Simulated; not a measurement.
# Mo$_{2}$N: a changed input and its effect

System: Mo$_{2}$N (slab, 6 atoms in the cell).
Method of run 1: DFT PBE+D3(BJ), scalar-relativistic, plane waves, PAW, PAW set soft_1, no spin polarisation.

Text and figures count atoms from 1; the logs count them from 0 in places.

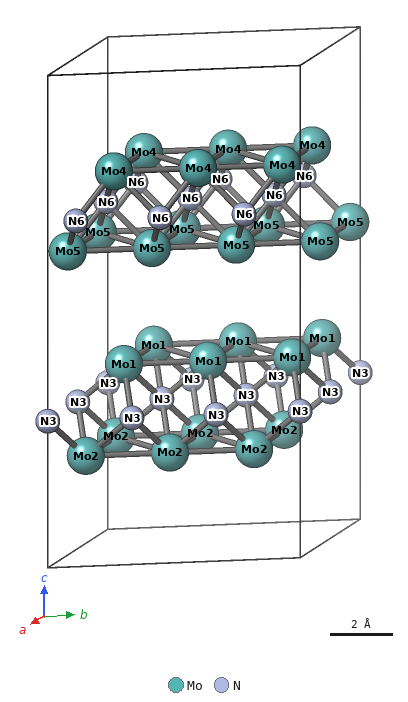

The structure (ball-and-stick view of the 2 × 3 repeat of the cell, with the vacuum cut short, seen slightly off an axis; atoms are numbered from 1 in the order of the input). An atom can appear more than once, as a periodic image.

## The input, run 1
```yaml
crystal:
  lattice:
    - [2.771671825, 0.0, 0.0]
    - [-1.3858359125, 2.4003382114, 0.0]
    - [0.0, 0.0, 23.14174696]
  atoms:
    - { symbol: Mo, position: [0.3333333333, 0.6666666667, 0.3163492148] }
    - { symbol: Mo, position: [0.6666666667, 0.3333333333, 0.1944537726] }
    - { symbol: "N", position: [0.0, 0.0, 0.2554014937] }
    - { symbol: Mo, position: [0.6666666667, 0.6666666667, 0.6046106625] }
    - { symbol: Mo, position: [0.3333333333, 1.0, 0.4827152202] }
    - { symbol: "N", position: [1.0, 1.3333333333, 0.5436629413] }
basis:
  ecutwfc: 420
kpoints:
  mp_grid: { grid: [12, 12, 1] }
hamiltonian:
  xc: pbe
  pseudopotentials: { kind: paw, paw: { folder: soft_1 } }
  dispersion: d3bj
scf:
  occupations: { method: gaussian, width: 0.1 }
output:
  forces: true
  eigenvalues: true
efield:
  axis: 3
  dipole_correction: true
  ramp_width: 0.04
```

Launched with:
```bash
dft run input.yaml --threads 2 --pin off --max-ram 6144MiB --backend cpu --events-out ev --progress --plain --runs-dir out
```

Hardware: 2 threads of Arm Neoverse V2, 24 GiB of memory available, shared host.

## Output, shortened to warnings, some set-up lines, iterations and results (run 1)
```
Basis set: ecut = 420 eV, 3017 PW (Γ), exchange–correlation on 40×40×320 points (8 copies of the dense FFT grid, shifted against one another)
Symmetry: 1 space group operations
k-points: 74 of 144 (time reversal used)
Initial density: superposition of atomic densities (neutral atoms: chi_scale 0, normalization atom)
[...]
SCF iter   1: F=—  HF=-20598.104199 eV  |F-HF|=—  |Δ(HF+E_count)|=         —  Δρ=1.23e-1  dr2=3.11e1  ethr=3.10e-3  p=-0.000 e·Å  D=-7.80e-7 V/Å  ΔV_dip=0.00 eV  …
SCF iter   2: F=—  HF=-20592.903689 eV  |F-HF|=—  |Δ(HF+E_count)|=    5.20e0  Δρ=8.24e-2  dr2=2.36e1  ethr=3.10e-3  p=-0.001 e·Å  D=-1.09e-3 V/Å  ΔV_dip=0.03 eV  …
SCF iter   3: F=—  HF=-20590.842651 eV  |F-HF|=—  |Δ(HF+E_count)|=    2.06e0  Δρ=1.36e-2  dr2=8.97e-1  ethr=3.10e-3  p=-0.000 e·Å  D=-5.08e-4 V/Å  ΔV_dip=0.01 eV  …
SCF iter   4: F=—  HF=-20590.790144 eV  |F-HF|=—  |Δ(HF+E_count)|=   5.25e-2  Δρ=6.54e-3  dr2=1.52e-1  ethr=1.36e-3  p=0.000 e·Å  D=2.95e-4 V/Å  ΔV_dip=-0.01 eV  …
SCF iter   5: F=—  HF=-20590.766445 eV  |F-HF|=—  |Δ(HF+E_count)|=   2.37e-2  Δρ=2.13e-3  dr2=1.87e-2  ethr=2.31e-4  p=0.000 e·Å  D=7.87e-5 V/Å  ΔV_dip=-0.00 eV  …
SCF iter   6: F=—  HF=-20590.764736 eV  |F-HF|=—  |Δ(HF+E_count)|=   1.71e-3  Δρ=6.05e-4  dr2=3.00e-3  ethr=2.83e-5  p=0.000 e·Å  D=1.29e-4 V/Å  ΔV_dip=-0.00 eV  …
SCF iter   7: F=—  HF=-20590.764755 eV  |F-HF|=—  |Δ(HF+E_count)|=   1.95e-5  Δρ=2.41e-4  dr2=4.37e-4  ethr=4.54e-6  p=0.000 e·Å  D=5.79e-5 V/Å  ΔV_dip=-0.00 eV  …
SCF iter   8: F=—  HF=-20590.764750 eV  |F-HF|=—  |Δ(HF+E_count)|=   4.64e-6  Δρ=6.98e-5  dr2=1.81e-5  ethr=6.63e-7  p=0.000 e·Å  D=3.83e-5 V/Å  ΔV_dip=-0.00 eV  …
SCF iter   9: F=—  HF=-20590.764744 eV  |F-HF|=—  |Δ(HF+E_count)|=   6.09e-6  Δρ=2.11e-5  dr2=3.81e-6  ethr=2.74e-8  p=0.000 e·Å  D=1.64e-5 V/Å  ΔV_dip=-0.00 eV  …
SCF iter  10: F=—  HF=-20590.764744 eV  |F-HF|=—  |Δ(HF+E_count)|=   1.01e-7  Δρ=7.96e-6  dr2=2.95e-7  ethr=5.77e-9  p=0.000 e·Å  D=6.31e-6 V/Å  ΔV_dip=-0.00 eV  …
SCF iter  11: F=-20590.764744 eV  HF=-20590.764745 eV  |F-HF|=1.40e-8  |Δ(HF+E_count)|=   5.59e-9  Δρ=2.35e-6  dr2=2.05e-8  ethr=1.52e-10  p=0.000 e·Å  D=1.82e-6 V/Å  …
SCF 1 converged in 11 iterations: F = -20590.764744 eV  dr2 = 2.05e-8
SCF converged after 11 iterations
Free energy (F): -20590.764744 eV
Harris-Foulkes:  -20590.764745 eV  (|F-HF|=1.40e-8)
Internal energy: -20590.745482 eV  (E = F + TS)
E sigma→0 (E₀):  -20590.755113 eV
Entropy (-TS):   -0.019263 eV (-3.210 meV/atom)
Fermi energy:    7.080195 eV
Dipole field:    D = -0.000016 V/Å  (p = -0.000013 e·Å, saw-weighted, corrected)
Work function:   Φ+ = 5.1470 eV   Φ− = 5.1466 eV
Levels:          The Fermi level and band energies are counted from a zero that moves with the ramp; work functions are not
--- Per-component energies (eV) ---
  E_band       = -1050.327177
  E_kinetic    = 1944.411486
  E_local      = -53801.691499  (includes V_loc(G=0)·N_el)
  E_nonlocal   = 666.190986
  E_hartree    = 25921.934511
  E_xc         = -819.656984
  E_vxc        = -1024.130054  (∫ρ·V_xc dr)
  E_paw        = -13103.468431  (= ΣΔE_a)
  E_vpaw       = -678.978813  (= ΣTr[D̂ρ^β])
  E_aug_tail   = 0.002013  (compensation charges beyond the density's cutoff)
  E_efield     = 0.000000  (sawtooth field / dipole correction)
  E_vefield    = 0.000000  (∫n·V_field dr)
  E_ewald      = 18603.898122
  E_disp       = -2.365686  (pairwise vdW)
  E_smearing   = -0.019263  (= −TS)
  E_closure    = 0.000000  (closes the sum)
  Σ components = -20590.764744   (vs F -20590.764744, Δ=0.00e0)
--- Forces (eV/Å), atoms counted from 1 ---
  atom   1  Mo     0.06577668    -0.04948258     0.96769847
  atom   2  Mo    -0.00178885    -0.00269466     0.06268021
  atom   3  N     -0.01641756    -0.03022038     0.00642928
  atom   4  Mo    -0.00322780    -0.00020235    -0.06268835
  atom   5  Mo    -0.00996544     0.08170652    -0.96768742
  atom   6  N     -0.03437759     0.00089123    -0.00637914
  max |Σ_I F_I| component: 5.30e-5 eV/Å
```

For run 2 the input was changed thus:
```diff
-    - { symbol: Mo, position: [0.6666666667, 0.6666666667, 0.6046106625] }
-    - { symbol: Mo, position: [0.3333333333, 1.0, 0.4827152202] }
-    - { symbol: "N", position: [1.0, 1.3333333333, 0.5436629413] }
+    - { symbol: Mo, position: [0.8333333333, 0.6666666667, 0.6046106625] }
+    - { symbol: Mo, position: [0.5, 1.0, 0.4827152202] }
+    - { symbol: "N", position: [1.1666666667, 1.3333333333, 0.5436629413] }
```

Predict how the results change.

With the same functional and potentials, run 2 lies 2.0 meV per atom higher. The number of SCF iterations is the same. The irreducible k-points go from 74 to 43. On the same kind of shared host run 2 took about 0.58 times as long.

## Output, shortened to warnings, some set-up lines, iterations and results (run 2)
```
Basis set: ecut = 420 eV, 3017 PW (Γ), exchange–correlation on 40×40×320 points (8 copies of the dense FFT grid, shifted against one another)
Symmetry: 2 space group operations
k-points: 43 of 144 (time reversal used)
Initial density: superposition of atomic densities (neutral atoms: chi_scale 0, normalization atom)
[...]
SCF iter   1: F=—  HF=-20598.088839 eV  |F-HF|=—  |Δ(HF+E_count)|=         —  Δρ=1.23e-1  dr2=3.12e1  ethr=3.10e-3  p=-0.000 e·Å  D=-7.80e-7 V/Å  ΔV_dip=0.00 eV  …
SCF iter   2: F=—  HF=-20592.958511 eV  |F-HF|=—  |Δ(HF+E_count)|=    5.13e0  Δρ=8.36e-2  dr2=2.54e1  ethr=3.10e-3  p=-0.000 e·Å  D=-4.77e-4 V/Å  ΔV_dip=0.01 eV  …
SCF iter   3: F=—  HF=-20590.821720 eV  |F-HF|=—  |Δ(HF+E_count)|=    2.14e0  Δρ=1.34e-2  dr2=8.37e-1  ethr=3.10e-3  p=-0.000 e·Å  D=-2.73e-4 V/Å  ΔV_dip=0.01 eV  …
SCF iter   4: F=—  HF=-20590.774094 eV  |F-HF|=—  |Δ(HF+E_count)|=   4.76e-2  Δρ=6.07e-3  dr2=1.39e-1  ethr=1.27e-3  p=0.000 e·Å  D=1.97e-4 V/Å  ΔV_dip=-0.00 eV  …
SCF iter   5: F=—  HF=-20590.753999 eV  |F-HF|=—  |Δ(HF+E_count)|=   2.01e-2  Δρ=2.01e-3  dr2=1.75e-2  ethr=2.10e-4  p=-0.000 e·Å  D=-9.82e-5 V/Å  ΔV_dip=0.00 eV  …
SCF iter   6: F=—  HF=-20590.752570 eV  |F-HF|=—  |Δ(HF+E_count)|=   1.43e-3  Δρ=5.95e-4  dr2=2.76e-3  ethr=2.65e-5  p=-0.000 e·Å  D=-3.11e-5 V/Å  ΔV_dip=0.00 eV  …
SCF iter   7: F=—  HF=-20590.752588 eV  |F-HF|=—  |Δ(HF+E_count)|=   1.84e-5  Δρ=2.14e-4  dr2=3.42e-4  ethr=4.17e-6  p=-0.000 e·Å  D=-4.31e-5 V/Å  ΔV_dip=0.00 eV  …
SCF iter   8: F=—  HF=-20590.752590 eV  |F-HF|=—  |Δ(HF+E_count)|=   1.41e-6  Δρ=6.64e-5  dr2=1.14e-5  ethr=5.19e-7  p=-0.000 e·Å  D=-4.48e-5 V/Å  ΔV_dip=0.00 eV  …
SCF iter   9: F=—  HF=-20590.752582 eV  |F-HF|=—  |Δ(HF+E_count)|=   7.98e-6  Δρ=2.18e-5  dr2=4.93e-6  ethr=1.73e-8  p=-0.000 e·Å  D=-4.33e-5 V/Å  ΔV_dip=0.00 eV  …
SCF iter  10: F=—  HF=-20590.752582 eV  |F-HF|=—  |Δ(HF+E_count)|=   3.53e-8  Δρ=6.99e-6  dr2=2.16e-7  ethr=7.47e-9  p=-0.000 e·Å  D=-4.72e-5 V/Å  ΔV_dip=0.00 eV  …
SCF iter  11: F=-20590.752582 eV  HF=-20590.752582 eV  |F-HF|=5.11e-9  |Δ(HF+E_count)|=   8.31e-9  Δρ=1.62e-6  dr2=9.83e-9  ethr=1.52e-10  p=-0.000 e·Å  D=-4.71e-5 V/Å  …
SCF 1 converged in 11 iterations: F = -20590.752582 eV  dr2 = 9.83e-9
SCF converged after 11 iterations
Free energy (F): -20590.752582 eV
Harris-Foulkes:  -20590.752582 eV  (|F-HF|=5.11e-9)
Internal energy: -20590.732858 eV  (E = F + TS)
E sigma→0 (E₀):  -20590.742720 eV
Entropy (-TS):   -0.019724 eV (-3.287 meV/atom)
Fermi energy:    7.084222 eV
Dipole field:    D = -0.000043 V/Å  (p = -0.000036 e·Å, saw-weighted, corrected)
Work function:   Φ+ = 5.1483 eV   Φ− = 5.1473 eV
Levels:          The Fermi level and band energies are counted from a zero that moves with the ramp; work functions are not
--- Per-component energies (eV) ---
  E_band       = -1050.421539
  E_kinetic    = 1944.464466
  E_local      = -53801.767712  (includes V_loc(G=0)·N_el)
  E_nonlocal   = 666.246523
  E_hartree    = 25921.893237
  E_xc         = -819.658231
  E_vxc        = -1024.132255  (∫ρ·V_xc dr)
  E_paw        = -13103.487900  (= ΣΔE_a)
  E_vpaw       = -679.009249  (= ΣTr[D̂ρ^β])
  E_aug_tail   = 0.002011  (compensation charges beyond the density's cutoff)
  E_efield     = 0.000000  (sawtooth field / dipole correction)
  E_vefield    = 0.000000  (∫n·V_field dr)
  E_ewald      = 18603.940498
  E_disp       = -2.365751  (pairwise vdW)
  E_smearing   = -0.019724  (= −TS)
  E_closure    = 0.000000  (closes the sum)
  Σ components = -20590.752582   (vs F -20590.752582, Δ=0.00e0)
--- Forces (eV/Å), atoms counted from 1 ---
  atom   1  Mo     0.00000000    -0.07074930     0.94921931
  atom   2  Mo     0.00000000    -0.00405703     0.05689975
  atom   3  N      0.00000000    -0.03864679     0.00358943
  atom   4  Mo     0.00000000    -0.00056360    -0.04126636
  atom   5  Mo     0.00000000     0.11233418    -0.94906711
  atom   6  N      0.00000000     0.00168349    -0.01939060
  max |Σ_I F_I| component: 1.56e-5 eV/Å
```

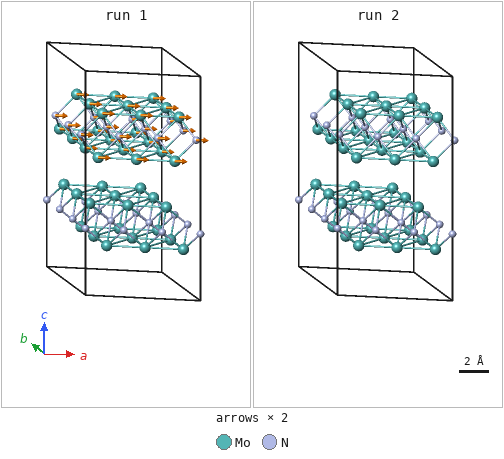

The two input geometries at one scale (ball-and-stick view of the 3 × 3 repeat of the cell, with the vacuum cut short, seen slightly off an axis). The orange arrows on the first give the shifts of the atoms relative to the cell, magnified 2 times. The largest moves, 0.46 Å, are those of Mo and N atoms. Largest moves by element: N 0.46 Å, Mo 0.46 Å. The cell doesn't change.

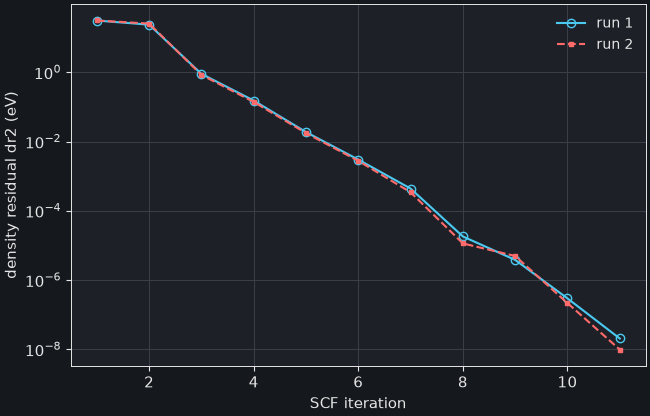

Convergence of the two runs: density residual dr2 against the SCF iteration. Run 1 takes 11 iterations in all, and run 2 takes 11.

## The two runs side by side

| quantity | run 1 | run 2 |
| --- | --- | --- |
| outcome | converged | converged |
| free energy per atom (eV) | −3431.7941 | −3431.7921 |
| energy per atom, smearing taken to zero (eV) | −3431.7925 | −3431.7905 |
| gap on the mesh (eV) | 0.00 | 0.00 |
| work function (eV) | 5.15 | 5.15 |
| largest force (eV/Å) | 0.971 | 0.956 |
| SCF iterations | 11 | 11 |
| irreducible k-points | 74 | 43 |
| plane waves at Γ | 3017 | 3017 |
| wall time (shared host) | 28 s | 16 s |
